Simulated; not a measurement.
# Phonons of TePb (Fm-3m) against volume, part 2 of 3

Aim: how do the optical modes of TePb (Fm-3m) move with volume?

DFT PBE, scalar-relativistic, plane waves, PAW; PAW set soft_1.

So far. Step 3 (Tight relaxation): The forces vanish by symmetry and the pressure is 0.004 GPa, within the tolerances set. The cell now holds 35.44 Å³/atom.

In doubt: the program warns that the response may not be converged on this k-mesh (step 4), which bears on the force constants and all frequencies.

**4. Zone-centre response at rest**

The modes at rest are the reference of the series, and the response to a field gives the dielectric tensor and the Born charges.

The input, input.yaml:

```yaml
crystal:
  lattice:
    - [0.0, 3.2847098189, 3.2847098189]
    - [3.2847098189, 0.0, 3.2847098189]
    - [3.2847098189, 3.2847098189, 0.0]
  atoms:
    - { symbol: Te, position: [0.5, 0.5, 0.5] }
    - { symbol: Pb, position: [0.0, 0.0, 0.0] }
kpoints:
  mp_grid: { grid: [16, 16, 16] }
hamiltonian:
  xc: pbe
  pseudopotentials: { kind: paw, paw: { folder: soft_1 } }
scf:
  occupations: { method: fixed }
output:
  eigenvalues: true
phonons:
  method: dfpt
  dielectric: true
  rigid_motions: translations
  raman: true
```

Command:

```console
dft run input.yaml --threads 4 --pin off --max-ram 10240MiB --backend cpu --events-out ev --progress --plain --runs-dir out
```

Numbers of over 12 decimals in the logs are rounded to 6 here.

The program printed:

```text
[...]
Crystal: 2 atoms, lattice volume = 70.880 Å³
Basis set: ecut = 420 eV, 1411 PW (Γ), exchange–correlation on 64×64×64 points (8 copies of the dense FFT grid, shifted against one another)
Bands: 19, of which v1, the nominal top of the filled ones, is band 15 counted from 1 (14 counted from 0)
Symmetry: 48 space group operations
k-points: 349 of 4096 (irreducible under 8 space group operations, time reversal used)
[...]
SCF iter   1: F=—  HF=-18890.144579 eV  |F-HF|=—  |Δ(HF+E_count)|=         —  Δρ=2.59e-2  dr2=1.40e0  ethr=3.10e-3  ⟨swp⟩=5.0  Hψ=28708  notcnv=0  defer=621
[...]
SCF iter   9: F=-18889.700690 eV  HF=-18889.700690 eV  |F-HF|=1.46e-11  |Δ(HF+E_count)|=  1.31e-10  Δρ=1.80e-7  dr2=1.67e-11  ethr=1.00e-12  ⟨swp⟩=10.5  Hψ=47841  notcnv=0
SCF 1 converged in 9 iterations: F = -18889.700690 eV  dr2 = 1.67e-11
[...]
DFPT response loops at Γ: preconditioner auto → none (the input reference at scf.mixing.eps_inf says where Resta's filter doesn't serve); β = 0.50; Broyden in place of MSR1
── the response to a field inside a basis, on 16×16×16 k-points: an SCF that follows is theirs, and a resumed run solves both again ──
Bands: 16, of which v1, the nominal top of the filled ones, is band 15 counted from 1 (14 counted from 0)
k-points: 408
[...]
Eigensolver: Dense (408 Hₖ)
SCF iter   1: F=—  HF=-18889.686170 eV  |F-HF|=—  |Δ(HF+E_count)|=         —  Δρ=9.72e-5  dr2=1.85e-6  ethr=1.00e-1
[...]
SCF iter   6: F=-18889.686175 eV  HF=-18889.686175 eV  |F-HF|=7.28e-12  |Δ(HF+E_count)|=  2.00e-10  Δρ=1.03e-7  dr2=3.66e-12  ethr=1.00e-12
SCF 1 converged in 6 iterations: F = -18889.686175 eV  dr2 = 3.66e-12
[...]
WARN: field response: ε∞ stands inside a basis, on 16×16×16 points; the force constants stand on the 16×16×16 k-mesh, whose period is 13.58 times the interband length at k = (0.0000, 0.0000, -0.5000), direct gap 0.834 eV, under 14: take them and everything formed from them as unconverged, and compare with a denser kpoints.mp_grid
SCF converged after 9 iterations
Free energy (F): -18889.700690 eV
[...]
Internal energy: -18889.700690 eV  (E = F + TS)
E sigma→0 (E₀):  -18889.700690 eV
Fermi energy:    8.000307 eV
[...]
--- Band table (eV; the first three rows and the last of 349) ---
  k-point 0: bands = [... 11 lower, 2.2884, 6.8452, 6.8452, 6.8452, 12.0309, 12.0309, 12.0309, 13.9378]
  k-point 1: bands = [... 11 lower, 2.1910, 6.8544, 6.8544, 6.8982, 11.8041, 11.8715, 11.8715, 13.8669]
  k-point 2: bands = [... 11 lower, 1.9206, 6.8826, 6.8826, 7.0377, 11.2936, 11.4810, 11.4810, 13.7824]
  k-point 348: bands = [... 11 lower, 0.1956, 4.5647, 4.5647, 7.7243, 9.7323, 13.2122, 13.2122, 14.7627]
--- Phonons (Γ-DFPT): 2 representative perturbations + reference, on 349 of 4096 k-points (Σ response iterations 6) ---
  k mesh reduced under 8 symmetry operations, with k and −k counted as one. Each operation leaves every solved perturbation unchanged. A smaller set is not considered because the run solves the response to a homogeneous field
  ASR residual: 3.983e-4 → 0.000e0 eV/Å²; symmetrization residual: 4.004e-6 eV/Å²
  ASR residual per site (eV/Å²): 3.98e-4 7.60e-5
  Γ frequencies (cm⁻¹): 0.00 0.00 0.00 25.36 25.36 25.36
  ε∞ (high-frequency dielectric tensor):
       26.593564     0.000000     0.000000
        0.000000    26.593564    -0.000000
        0.000000    -0.000000    26.593564
  ε⁰ (static dielectric tensor: ions relaxed, cell fixed):
      480.107448    -0.000000    -0.000000
       -0.000000   480.107448    -0.000000
       -0.000000    -0.000000   480.107448
  ε⁰ − ε∞ (ionic part):
      453.513884    -0.000000    -0.000000
       -0.000000   453.513884     0.000000
       -0.000000     0.000000   453.513884
  softest optical mode at Γ: 25.36 cm⁻¹; the repairs (sum rule, projections) moved no ω² at Γ by more than (0.95 cm⁻¹)²
  Born effective charges Z* (e; rows j = field, columns β = displacement):
    site 0:
        -5.76070    0.00000    0.00000
         0.00000   -5.76070    0.00000
         0.00000   -0.00000   -5.76070
    site 1:
         5.76070   -0.00000   -0.00000
        -0.00000    5.76070   -0.00000
        -0.00000    0.00000    5.76070
  Z* charge neutrality: 2.155e-2 e pre-enforcement
  solved inside a basis spanned on kpoints, on 16×16×16 k-points transformed towards the longest dipole: ε∞ is read to err by 1.3e-1, Z* by 4.7e-2 e (field_mesh: kpoints solves on kpoints); Z* is corrected for what the basis lacks
  Raman tensors (in the event stream and the table raman_tensors.tsv): an entry may err by 8.9e-2 Å², one of the second-order susceptibility by 9.9e-18 pm/V (basis, points and sum rule); their sum over the sites missed zero by 9.974e-20 Å² ahead of its enforcement
  optical modes at Γ without the LO–TO term, one row a degenerate level:
      ω (cm⁻¹)  modes    IR ((D/Å)²/amu)  static Raman (Å⁴/amu)  depolarisation
         25.36      3            29.0856                 0.0000               —
  optical modes at Γ + LO–TO along q̂ = [1.0000, 0.0000, 0.0000]:
      ω (cm⁻¹)  modes    IR ((D/Å)²/amu)  static Raman (Å⁴/amu)  depolarisation
         25.36      2            19.3904                 0.0000               —
        107.77      1             9.6952                 0.0000               —
  optical modes at Γ + LO–TO along q̂ = [0.0000, 1.0000, 0.0000]:
      ω (cm⁻¹)  modes    IR ((D/Å)²/amu)  static Raman (Å⁴/amu)  depolarisation
         25.36      2            19.3904                 0.0000               —
        107.77      1             9.6952                 0.0000               —
  optical modes at Γ + LO–TO along q̂ = [0.0000, 0.0000, 1.0000]:
      ω (cm⁻¹)  modes    IR ((D/Å)²/amu)  static Raman (Å⁴/amu)  depolarisation
         25.36      2            19.3904                 0.0000               —
        107.77      1             9.6952                 0.0000               —
```

Elapsed: 5.9 min, on 4 threads of INTEL XEON PLATINUM 8581C at 2.10GHz (Emerald Rapids), shared host; peak memory 3.6 GiB.

Numbers from this step:

| Property | Result |
| --- | --- |
| sum-rule residual before enforcement | 3.98e-4 eV/Å² |
| miss of the charge sum rule | 0.02155 e |
| estimated error of the dielectric tensor | 0.1328 |
| estimated error of the Born charges | 0.04672 e |
| point group | m-3m |
| highest optical mode at the zone centre (no LO-TO term) | 25.36 cm⁻¹ |
| lowest optical zone-centre mode | 25.36 cm⁻¹ |
| mean high-frequency dielectric constant | 26.59 |
| largest Born charge (third of the trace) | -5.761 e |
| mean static dielectric constant | 480.1 |
| top of the zone-centre spectrum with the field | 107.8 cm⁻¹ |

Without the LO-TO term. Patterns of degenerate modes are one choice out of their space. The modes at Γ (shares of kinetic energy by element, %):

| mode | frequency (cm⁻¹) | symmetry | Te % | Pb % |
| --- | --- | --- | --- | --- |
| 1 | 0.0 | acoustic | 38 | 62 |
| 2 | 0.0 | acoustic | 38 | 62 |
| 3 | 0.0 | acoustic | 38 | 62 |
| 4 | 25.4 | T1u | 62 | 38 |
| 5 | 25.4 | T1u | 62 | 38 |
| 6 | 25.4 | T1u | 62 | 38 |

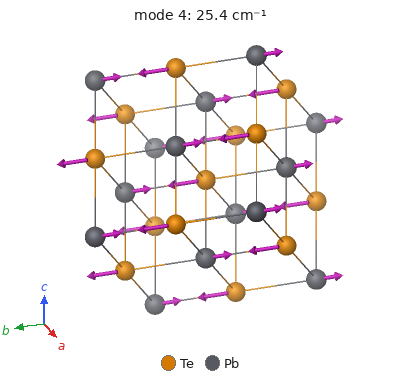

Displacement patterns of mode 4 at Γ; arrows are exaggerated. Some periodic images of atoms are drawn too.

Optical modes at the zone centre, without and with the macroscopic field of the longitudinal modes; each column is sorted by frequency, so a row need not hold one and the same mode. Modes with and without the field, by row:

```
rank among optical modes  no field (cm⁻¹)  q along (1, 0, 0) (cm⁻¹)
                       1             25.4                      25.4
                       2             25.4                      25.4
                       3             25.4                     107.8
```

Born charge (rows field, columns displacement) (e), principal values of the symmetric part by kind of site:

```csv
atom,atoms with these values,low,middle,high,mean
Te1,1,-5.76,-5.76,-5.76,-5.76
Pb2,1,5.76,5.76,5.76,5.76
```

In full for Te1:

```
-5.76  0.00  0.00
 0.00 -5.76  0.00
 0.00  0.00 -5.76
```

High-frequency dielectric tensor:

```
26.59  0.00  0.00
 0.00 26.59  0.00
 0.00  0.00 26.59
```

Static dielectric tensor (ions relaxed, fixed cell):

```
480.1   0.0   0.0
  0.0 480.1   0.0
  0.0   0.0 480.1
```

Transverse modes. Infrared lines, with heights relative to the strongest:

```csv
position (cm⁻¹),label,relative intensity
25,T1u,100
```

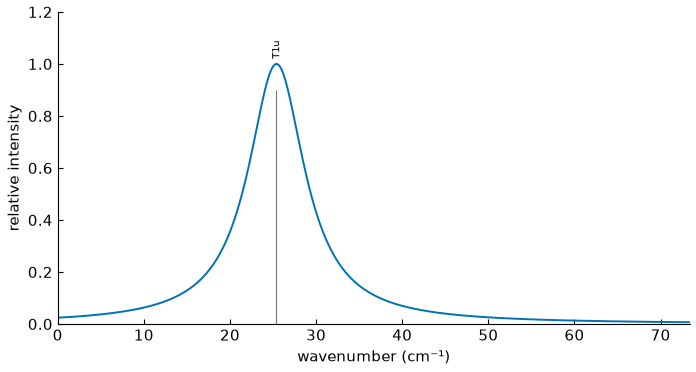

The infrared spectrum, broadened with Lorentzians of width 8 cm⁻¹; bars mark the lines.

Before it was imposed, the acoustic sum rule was missed by 4.0e-4 eV/Å² and the charge sum rule by 0.022 e. Small misses are needed for a sound result but don't prove that mesh and cutoff are converged. The lowest optical mode is real, 25.4 cm⁻¹.

The log warns of the k mesh: “the force constants stand on the 16×16×16 k-mesh, whose period is 13.58 times the interband length at k = (0.0000, 0.0000, -0.5000), direct gap 0.834 eV, under 14: take them and everything formed from them as unconverged”. So the frequencies of this run count as unconverged too.

**5. Ground state of a member: 1.06 times the volume at rest**

The cell is set to 1.06 times the volume at rest; symmetry leaves nothing else free, so this is a single point.

input.yaml, the sections that differ from step 4:

```yaml
crystal:
  lattice:
    - [0.0, 3.3491322493, 3.3491322493]
    - [3.3491322493, 0.0, 3.3491322493]
    - [3.3491322493, 3.3491322493, 0.0]
  atoms:
    - { symbol: Te, position: [0.5, 0.5, 0.5] }
    - { symbol: Pb, position: [0.0, 0.0, 0.0] }
scf:
  occupations: { method: gaussian, width: 0.02 }
output:
  forces: true
  stress: true
  eigenvalues: true
# kpoints, hamiltonian: as in step 4
# phonons: removed
```

The program printed:

```text
[...]
Crystal: 2 atoms, lattice volume = 75.132 Å³
Basis set: ecut = 420 eV, 1459 PW (Γ), exchange–correlation on 64×64×64 points (8 copies of the dense FFT grid, shifted against one another)
Bands: 19, of which v1, the nominal top of the filled ones, is band 15 counted from 1 (14 counted from 0)
Symmetry: 48 space group operations
[...]
k-points: 145 of 4096
[...]
SCF iter   1: F=—  HF=-18890.184015 eV  |F-HF|=—  |Δ(HF+E_count)|=         —  Δρ=2.65e-2  dr2=1.64e0  ethr=3.10e-3  ⟨swp⟩=7.9  Hψ=15811  notcnv=0
[...]
SCF iter   7: F=-18889.673267 eV  HF=-18889.673267 eV  |F-HF|=1.75e-9  |Δ(HF+E_count)|=   1.35e-7  Δρ=3.63e-6  dr2=8.52e-9  ethr=3.33e-10  ⟨swp⟩=7.2  Hψ=14281  notcnv=0
SCF 1 converged in 7 iterations: F = -18889.673267 eV  dr2 = 8.52e-9
[...]
SCF converged after 7 iterations
Free energy (F): -18889.673267 eV
[...]
Internal energy: -18889.673267 eV  (E = F + TS)
E sigma→0 (E₀):  -18889.673267 eV
Fermi energy:    7.604184 eV
[...]
--- Stress (GPa, compression-positive) ---
       -1.962873       0.000000      -0.000000
        0.000000      -1.962873       0.000000
       -0.000000       0.000000      -1.962873
  P = ⅓ Tr σ = -1.9629 GPa (-19.629 kbar)
--- Band table (eV; the first three rows and the last of 145) ---
  k-point 0: bands = [... 11 lower, 1.2920, 6.1889, 6.1889, 6.1889, 11.0908, 11.0908, 11.0908, 13.1961]
  k-point 1: bands = [... 11 lower, 1.2129, 6.1976, 6.1976, 6.2282, 10.8788, 10.9482, 10.9482, 13.1317]
  k-point 2: bands = [... 11 lower, 0.9904, 6.2239, 6.2239, 6.3339, 10.3972, 10.5932, 10.5932, 13.0503]
  k-point 144: bands = [... 11 lower, -0.4972, 4.0816, 4.0816, 6.9544, 8.9197, 12.2715, 12.2715, 13.8262]
```

Elapsed: 1.6 s, on 4 threads; peak memory 0.55 GiB; 6 s of CPU time.

This step gave:

| Item | Value |
| --- | --- |
| pressure | -1.963 GPa |
| gap on the k-mesh | 0.9277 eV |
| volume per atom | 37.57 Å³ |

The forces vanish by symmetry, at a pressure of -1.96 GPa.

**6. Zone-centre modes of the member: 1.06 times the volume at rest**

The zone-centre modes follow for 1.06 times the volume at rest, with the response to a field.

input.yaml, as its differences from that of step 5:

```diff
@@ -14,6 +14,8 @@
 scf:
-  occupations: { method: gaussian, width: 0.02 }
+  occupations: { method: fixed }
 output:
-  forces: true
-  stress: true
   eigenvalues: true
+phonons:
+  method: dfpt
+  dielectric: true
+  rigid_motions: translations
```

The program printed:

```text
[...]
Crystal: 2 atoms, lattice volume = 75.132 Å³
Basis set: ecut = 420 eV, 1459 PW (Γ), exchange–correlation on 64×64×64 points (8 copies of the dense FFT grid, shifted against one another)
Bands: 19, of which v1, the nominal top of the filled ones, is band 15 counted from 1 (14 counted from 0)
Symmetry: 48 space group operations
k-points: 349 of 4096 (irreducible under 8 space group operations, time reversal used)
[...]
SCF iter   1: F=—  HF=-18890.184436 eV  |F-HF|=—  |Δ(HF+E_count)|=         —  Δρ=2.65e-2  dr2=1.64e0  ethr=3.10e-3  ⟨swp⟩=4.9  Hψ=28512  notcnv=0  defer=604
[...]
SCF iter   9: F=-18889.673267 eV  HF=-18889.673267 eV  |F-HF|=2.18e-11  |Δ(HF+E_count)|=  5.31e-10  Δρ=8.41e-8  dr2=4.96e-12  ethr=1.00e-12  ⟨swp⟩=11.4  Hψ=50015  notcnv=0
SCF 1 converged in 9 iterations: F = -18889.673267 eV  dr2 = 4.96e-12
[...]
Bands: 16, of which v1, the nominal top of the filled ones, is band 15 counted from 1 (14 counted from 0)
k-points: 408 of 4096 (irreducible under 12 space group operations)
[...]
Eigensolver: Dense (408 Hₖ)
SCF iter   1: F=—  HF=-18889.660240 eV  |F-HF|=—  |Δ(HF+E_count)|=         —  Δρ=1.00e-4  dr2=2.19e-6  ethr=1.00e-1
[...]
SCF iter   4: F=-18889.660244 eV  HF=-18889.660244 eV  |F-HF|=6.69e-10  |Δ(HF+E_count)|=   2.88e-8  Δρ=2.23e-6  dr2=6.61e-9  ethr=4.71e-10
SCF 1 converged in 4 iterations: F = -18889.660244 eV  dr2 = 6.61e-9
[...]
SCF converged after 9 iterations
Free energy (F): -18889.673267 eV
[...]
Internal energy: -18889.673267 eV  (E = F + TS)
E sigma→0 (E₀):  -18889.673267 eV
Fermi energy:    7.140338 eV
[...]
--- Band table (eV; the first three rows and the last of 349) ---
  k-point 0: bands = [... 11 lower, 1.2920, 6.1889, 6.1889, 6.1889, 11.0908, 11.0908, 11.0908, 13.1961]
  k-point 1: bands = [... 11 lower, 1.2130, 6.1976, 6.1976, 6.2282, 10.8788, 10.9482, 10.9482, 13.1317]
  k-point 2: bands = [... 11 lower, 0.9905, 6.2239, 6.2239, 6.3339, 10.3973, 10.5933, 10.5933, 13.0503]
  k-point 348: bands = [... 11 lower, -0.4972, 4.0816, 4.0816, 6.9544, 8.9197, 12.2715, 12.2715, 13.8263]
[...]
ASR residual: 1.017e-4 → 0.000e0 eV/Å²; symmetrization residual: 1.533e-5 eV/Å²
  ASR residual per site (eV/Å²): 1.02e-4 5.82e-5
  Γ frequencies (cm⁻¹): -33.52 -33.52 -33.52 0.00 0.00 0.00
  ε∞ (high-frequency dielectric tensor):
       24.451173    -0.000000     0.000000
       -0.000000    24.451173     0.000000
        0.000000     0.000000    24.451173
[...]
Born effective charges Z* (e; rows j = field, columns β = displacement):
    site 0:
        -5.67289   -0.00000   -0.00000
         0.00000   -5.67289   -0.00000
        -0.00000    0.00000   -5.67289
    site 1:
         5.67289    0.00000    0.00000
        -0.00000    5.67289    0.00000
         0.00000   -0.00000    5.67289
  Z* charge neutrality: 7.810e-3 e pre-enforcement
  solved inside a basis spanned on kpoints, on 16×16×16 k-points, its susceptibility summed on 20×20×20: ε∞ is read to err by 9.9e-2, Z* by 2.5e-2 e (field_mesh: kpoints solves on kpoints); Z* is corrected for what the basis lacks
  optical modes at Γ without the LO–TO term, one row a degenerate level:
      ω (cm⁻¹)  modes    IR ((D/Å)²/amu)
        -33.52      3            28.2057
  optical modes at Γ + LO–TO along q̂ = [1.0000, 0.0000, 0.0000]:
      ω (cm⁻¹)  modes    IR ((D/Å)²/amu)
        -33.52      2            18.8038
         98.95      1             9.4019
  optical modes at Γ + LO–TO along q̂ = [0.0000, 1.0000, 0.0000]:
      ω (cm⁻¹)  modes    IR ((D/Å)²/amu)
        -33.52      2            18.8038
         98.95      1             9.4019
  optical modes at Γ + LO–TO along q̂ = [0.0000, 0.0000, 1.0000]:
      ω (cm⁻¹)  modes    IR ((D/Å)²/amu)
        -33.52      2            18.8038
         98.95      1             9.4019
```

It took 80 s on 4 threads; peak memory 2 GiB.

This step gave:

| Property | Result |
| --- | --- |
| sum-rule residual before enforcement | 1.02e-4 eV/Å² |
| miss of the charge sum rule | 0.007810 e |
| estimated error of the dielectric tensor | 0.09914 |
| estimated error of the Born charges | 0.02549 e |
| highest optical mode at the zone centre (no LO-TO term) | -33.52 cm⁻¹ |
| lowest optical zone-centre mode | -33.52 cm⁻¹ |
| mean high-frequency dielectric constant | 24.45 |
| largest Born charge (third of the trace) | -5.673 e |
| top of the zone-centre spectrum with the field | 98.95 cm⁻¹ |

Without the LO-TO term. Patterns of degenerate modes are one choice out of their space. Modes at Γ, with each element's share of the kinetic energy (negative means imaginary):

| mode | frequency (cm⁻¹) | symmetry | Te % | Pb % |
| --- | --- | --- | --- | --- |
| 1 | -33.5 | T1u | 62 | 38 |
| 2 | -33.5 | T1u | 62 | 38 |
| 3 | -33.5 | T1u | 62 | 38 |
| 4 | 0.0 | acoustic | 38 | 62 |
| 5 | 0.0 | acoustic | 38 | 62 |
| 6 | 0.0 | acoustic | 38 | 62 |

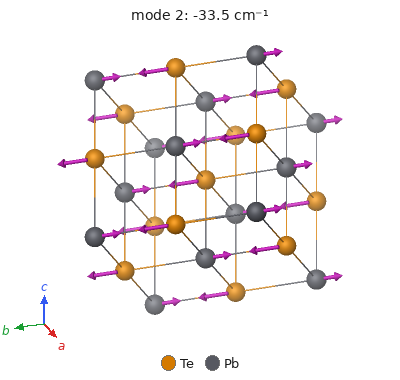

Displacement patterns of mode 2 at Γ; arrows are exaggerated. Some periodic images of atoms are drawn too.

The optical mode without the LO-TO term lies at -33.5 cm⁻¹.

Between step 4 and this run (volume ratio 1.06) the value for the mean high-frequency dielectric constant moves from 26.6 to 24.5 (-8 %).

**7. Ground state of a member: 0.9 times the volume at rest**

The cell is set to 0.9 times the volume at rest; symmetry leaves nothing else free, so this is a single point.

input.yaml, the sections that differ from step 6:

```yaml
crystal:
  lattice:
    - [0.0, 3.1713524617, 3.1713524617]
    - [3.1713524617, 0.0, 3.1713524617]
    - [3.1713524617, 3.1713524617, 0.0]
  atoms:
    - { symbol: Te, position: [0.5, 0.5, 0.5] }
    - { symbol: Pb, position: [0.0, 0.0, 0.0] }
scf:
  occupations: { method: gaussian, width: 0.02 }
output:
  forces: true
  stress: true
  eigenvalues: true
# kpoints, hamiltonian: as in step 6
# phonons: removed
```

The program printed:

```text
[...]
Crystal: 2 atoms, lattice volume = 63.792 Å³
Basis set: ecut = 420 eV, 1243 PW (Γ), exchange–correlation on 60×60×60 points (8 copies of the dense FFT grid, shifted against one another)
Bands: 19, of which v1, the nominal top of the filled ones, is band 15 counted from 1 (14 counted from 0)
Symmetry: 48 space group operations
[...]
k-points: 145 of 4096
[...]
--- Band table (eV; the first three rows and the last of 145) ---
  k-point 0: bands = [... 11 lower, 4.2578, 8.1384, 8.1384, 8.1384, 13.8476, 13.8476, 13.8476, 15.3944]
  k-point 1: bands = [... 11 lower, 4.1131, 8.1490, 8.1490, 8.2293, 13.5899, 13.6548, 13.6548, 15.3080]
  k-point 2: bands = [... 11 lower, 3.7269, 8.1813, 8.1813, 8.4553, 13.0239, 13.1964, 13.1964, 15.2162]
  k-point 144: bands = [... 11 lower, 1.5091, 5.5144, 5.5144, 9.2636, 11.3224, 14.9171, 14.9171, 16.7227]
[key lines of the parts left out:]
SCF converged after 7 iterations
Free energy (F): -18889.597118 eV
Fermi energy:    10.030447 eV
P = ⅓ Tr σ = 5.1518 GPa (51.518 kbar)
```

Elapsed: 1.5 s, on 4 threads; peak memory 0.52 GiB.

This step gave:

```yaml
pressure: 5.152 GPa
gap_on_the_k_mesh: 0.6071 eV
volume_per_atom: 31.90 Å³
```

The forces vanish by symmetry, at a pressure of 5.15 GPa.

[end of part 2 of 3]

[Logs are printed without paths, hosts, clocks, repeated set-up lines and the standing remarks that a program may print on its own settings, such as how far it seeks lower states.]

[Hosts, paths, dates, database ids (printed as entryN), source tags and the programs' standing remarks are cut or masked in the printed files.]
